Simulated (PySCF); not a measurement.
# Single-point calculation of Al2H4O

Al2H4O, computed with RKS B3LYP-D4/def2-TZVPP, density fitting (PySCF 2.14.0).

The geometry is a minimum found at another level. The geometry comes from this level: PBE0-D4/def2-TZVP.

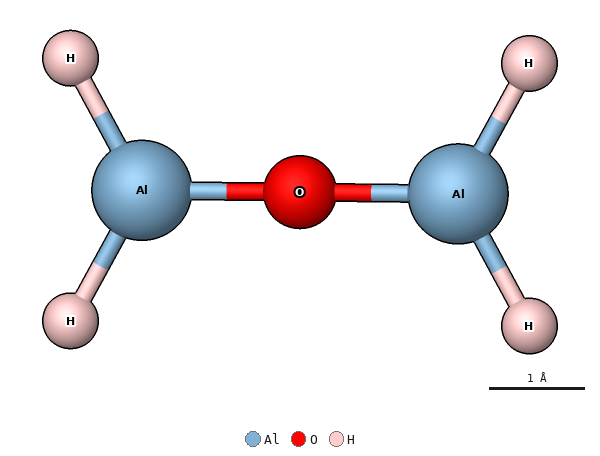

Fig. 1: The structure (ball-and-stick view, seen on its broad side). Sticks mark near contacts. Bond lengths as drawn: Al–H 1.58 Å and Al–O 1.68 Å.

Results in brief:

```tsv
quantity	value
outcome	converged
total energy	−15311.2787 eV
dispersion energy	−0.1757 eV
hardware	2 threads of Oxide Virtual Turin-like, 27 GiB of memory available, shared host
wall time	9.5 s (CPU time 17 s)
peak memory	0.64 GiB
```

The input:
```python
import json, numpy as np
from pyscf import gto, scf, dft, mp, cc
EV, BOHR = 27.211386245988, 0.529177210903
mol = gto.M(atom="""
Al -1.455644 0.303318 -0.787344
O -0.000003 -0.000342 -0.000197
Al 1.455585 -0.303504 0.787261
H -1.569277 -0.032946 -2.329561
H -2.655662 0.913612 0.044475
H 1.568146 0.030719 2.330005
H 2.656640 -0.911348 -0.044851
""", basis="def2-tzvpp", charge=0, spin=0, max_memory=4335, verbose=0)
def mean_field(mol, dm=None):
    mf = dft.RKS(mol, xc="b3lypg").density_fit()
    mf.conv_tol = 1e-9; mf.grids.level = 4
    mf.kernel(dm0=dm)
    if not mf.converged: mf = mf.newton().run(mf.mo_coeff, mf.mo_occ)
    assert mf.converged
    return mf
def d4(mol):
    from pyscf.dispersion.dftd4 import DFTD4Dispersion
    real = gto.M(atom=[(mol.atom_pure_symbol(i), mol.atom_coord(i)) for i in range(7)], unit='B', charge=mol.charge, spin=None, basis='def2-svp', verbose=0)
    r = DFTD4Dispersion(real, xc="b3lyp", atm=True).get_dispersion(grad=True); return r["energy"], r["gradient"]
def energy_and_gradient(mol, dm=None):
    mf = mean_field(mol, dm); e, g = d4(mol)
    return mf, (mf.e_tot + e) * EV, (mf.nuc_grad_method().kernel()[:7] + g) * EV / BOHR
out = {}
mf = mean_field(mol); e = d4(mol)[0]
out.update(energy=(mf.e_tot + e) * EV, converged=True, dispersion=e * EV)
out['s2'] = mf.spin_square()[0]; out['nelec'] = mol.nelec
print(f"Total energy {out['energy']:.6f} eV, <S^2> {out['s2']:.4f}")
json.dump(out, open("out.json", "w"), default=float)
```

Command:
```bash
OMP_NUM_THREADS=2 python run.py
```

What the program printed:
```
Total energy -15311.278748 eV, <S^2> 0.0000
```
